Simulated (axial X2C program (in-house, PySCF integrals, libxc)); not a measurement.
# Relativistic diatomic calculation for PtO

System: PtO. The reference is closed-shell PtO; the roots are vertical excitation energies. The distance is the PBE0 minimum at charge 0.
Method: EOM-EE-CCSD, two-component X2C with atomic mean-field Coulomb and Gaunt terms, Pt dyall-acv3z, O dyall-av3z (cores contracted) (axial X2C program (in-house, PySCF integrals, libxc)).

Input:
```
{"zs": [78, 8], "q": 0, "bas": ["dyall-acv3z", "dyall-av3z"], "r0": 1.69, "eom": "ee", "thr": -2.0, "nmax": 88}
```

The line is the task of a batch: nuclear charges, charge, bases, a first guess of the distance and further settings. This report covers the levels named above. The log is that of the reference distance 1.72 Å.

The run was one of a batch that the task file lists, launched with:
```bash
python <driver script> task.json out
```

Output:
```
two-component X2C + atomic mean field  HF
basis functions 241  fitting functions 1196  grid points 5078
iter        total energy     max residual
   1     -18476.870475546     8.16e+01
   2     -18479.866628148     7.54e+01
   3     -18481.833585548     6.75e+01
   4     -18485.170590911     3.75e+01
   5     -18486.401576091     8.84e+00
   6     -18486.514104470     1.21e+00
   7     -18486.613649541     1.51e+00
   8     -18486.641919317     1.43e+00
   9     -18486.654131095     8.38e-01
  10     -18486.658249234     8.24e-01
  11     -18486.660578101     3.09e-01
  12     -18486.662298211     1.06e-01
  13     -18486.663459476     1.78e-01
  14     -18486.664118162     2.21e-01
  15     -18486.664856026     8.39e-02
  16     -18486.665501384     7.16e-02
  17     -18486.665796760     5.24e-02
  18     -18486.665893190     6.58e-02
  19     -18486.665943178     3.80e-02
  20     -18486.665965623     1.73e-02
  21     -18486.665976333     9.35e-03
  22     -18486.665979290     1.44e-02
  23     -18486.665980166     7.20e-03
  24     -18486.665980652     2.71e-03
  25     -18486.665980926     3.47e-03
  26     -18486.665981116     1.77e-03
  27     -18486.665981208     1.02e-03
  28     -18486.665981253     8.18e-04
  29     -18486.665981270     4.87e-04
  30     -18486.665981277     2.25e-04
  31     -18486.665981280     1.92e-04
  32     -18486.665981281     1.52e-04
  33     -18486.665981281     6.74e-05
  34     -18486.665981281     3.49e-05
  35     -18486.665981281     2.47e-05
  36     -18486.665981281     3.65e-05
  37     -18486.665981281     8.88e-06
  38     -18486.665981281     6.97e-06
  39     -18486.665981281     5.32e-06
  40     -18486.665981281     4.41e-06
  41     -18486.665981281     2.96e-06
  42     -18486.665981281     3.15e-06
  43     -18486.665981281     9.54e-07
converged
one-electron -25715.77745176  Coulomb 7417.85211995  exact exchange -363.82597420  xc functional 0.00000000  nuclear repulsion 191.98056954  atomic mean-field constant -16.89524481
correlated 16  virtual 308  natural virtual 88  E(MP2) -0.663474051  MP2 remainder -0.116536939
iter   CCSD correlation   residual
   1     -0.467895944   3.22e-01
   2     -0.500498884   2.14e-01
   3     -0.507845835   5.79e-02
   4     -0.510355254   3.33e-02
   5     -0.510738001   1.70e-02
   6     -0.510960851   1.02e-02
   7     -0.510959895   5.26e-03
   8     -0.510941898   2.43e-03
   9     -0.511051923   1.27e-03
  10     -0.511005891   7.63e-04
  11     -0.511025484   5.08e-04
  12     -0.511020745   2.66e-04
  13     -0.511017120   1.58e-04
  14     -0.511015561   1.06e-04
  15     -0.511013877   7.20e-05
  16     -0.511014114   4.74e-05
  17     -0.511013808   3.01e-05
  18     -0.511013810   1.81e-05
(T) -0.026428920215959068  T1 0.0589  D1 0.1443  max T2 0.072
EOM-EE-CCSD roots
2*Omega      energy/Eh   energy/eV  one-particle weight
    0       0.06877712      1.8715      0.942
    0       0.07659710      2.0843      0.930
    0       0.08377927      2.2798      0.947
    0       0.10043306      2.7329      0.922
    0       0.10306989      2.8047      0.931
    2      -0.00157105     -0.0428      0.943
    2       0.04501378      1.2249      0.940
    2       0.05848165      1.5914      0.919
    2       0.08046319      2.1895      0.946
    4       0.02252045      0.6128      0.934
    4       0.04326510      1.1773      0.941
    4       0.11996688      3.2645      0.933
    6       0.08797322      2.3939      0.936
```

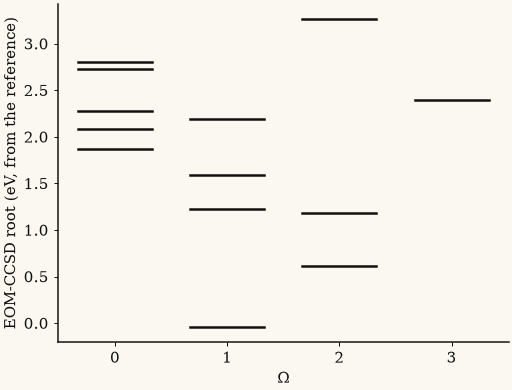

Figure 1. EOM-CCSD roots by Ω at 1.72 Å. The lowest has Ω = 1 and lies at −0.043 eV, with one-particle weight 0.94.

Results in brief:

- outcome: converged
- HF energy of the reference PtO: −18486.66598 hartree
- MP2 energy of the reference PtO: −18487.32946 hartree
- CCSD energy of the reference PtO (with the MP2 share of the virtual spinors left out of the coupled-cluster step): −18487.29353 hartree
- CCSD(T) energy of the reference PtO: −18487.31996 hartree
- T1 diagnostic (spinor form; for a closed shell √2 times the usual value): 0.059
- hardware: 1 thread of Intel Xeon (Granite Rapids), 192 GiB of memory available, shared host
- wall time: 1.7 min
- peak memory: 1 GiB
